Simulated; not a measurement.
```sh
dft run in.yaml --threads 2 --pin off --events-out ev --progress --plain --max-ram 22528MiB --backend cuda --devices 0, --max-vram 18GiB
```

```yaml
crystal:
  periodic: [false, false, false]
  atoms:
    - {symbol: C, position_ang: [0.994055, -1.392848, 0.802134]}
    - {symbol: O, position_ang: [0.055790, -0.320525, 0.679851]}
    - {symbol: C, position_ang: [-0.023929, 0.224849, -0.519189]}
    - {symbol: O, position_ang: [0.595752, -0.081656, -1.491504]}
    - {symbol: C, position_ang: [-1.068113, 1.363225, -0.502161]}
    - {symbol: F, position_ang: [-0.715900, 2.305407, 0.373316]}
    - {symbol: F, position_ang: [-1.166383, 1.915262, -1.698335]}
    - {symbol: F, position_ang: [-2.265686, 0.894076, -0.150630]}
    - {symbol: H, position_ang: [0.928728, -1.722941, 1.835196]}
    - {symbol: H, position_ang: [1.999531, -1.039961, 0.571855]}
    - {symbol: H, position_ang: [0.731455, -2.201787, 0.120165]}
basis:
  gaussian: {orbitals: def2-TZVPP}
total_charge: 1
magnetization: {spin_polarized: true, initial_magnetization: 1}
hamiltonian: {xc: {name: B2PLYP}}
```

Geometry: the geometry of the neutral molecule.

What structure does this define?

The species is C3H3F3O2(+). It is an open-shell species. Coordination: 2 C tetrahedral; 1 O bent; 1 C trigonal planar.

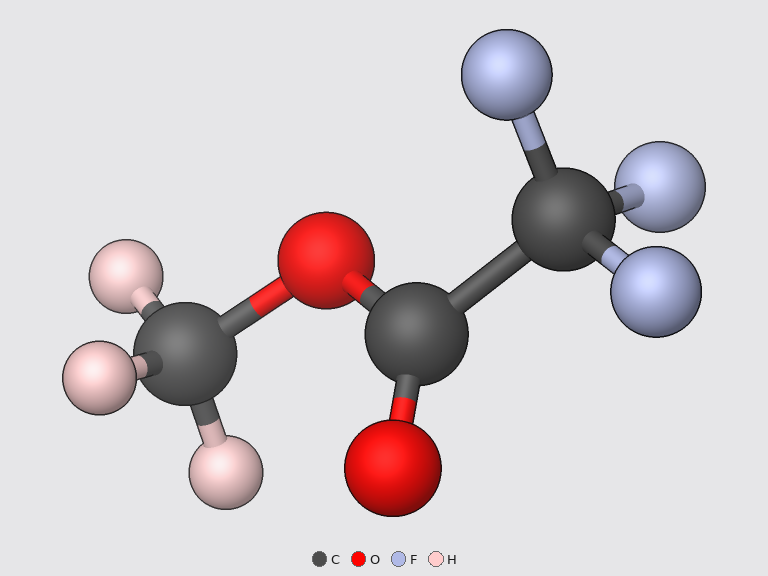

Timing: the calculation behind this (11 atoms in its input) took 9.5 s of wall time on one NVIDIA H100 GPU, with 2 threads of AMD EPYC 7R13. The host and GPU were shared with other jobs. The program was a development build.
